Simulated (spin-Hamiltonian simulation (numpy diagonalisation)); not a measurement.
# Angular dependence of the EPR lines of Ag²⁺

Each point is a computed resonance of Ag²⁺ at 9.4 GHz for one direction of the field in the xy plane. Spin S = 1/2; g = 2.0687, 2.0898 and 2.2551 along x, y and z; A⊥(¹⁰⁹Ag) = 69.2 MHz and A∥(¹⁰⁹Ag) = 117 MHz.

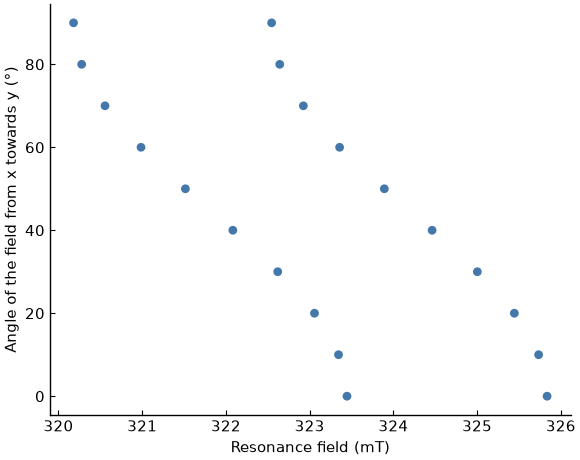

The ¹⁰⁹Ag nucleus, with spin 1/2, splits the resonance into two. With the field along x the lines run from 323.4 to 325.8 mT, so |A| = g μ_B ΔB/h = 69.2 MHz for a mean step of 2.39 mT. With the field along y the lines run from 320.2 to 322.5 mT, so |A| = g μ_B ΔB/h = 69.2 MHz for a mean step of 2.37 mT.
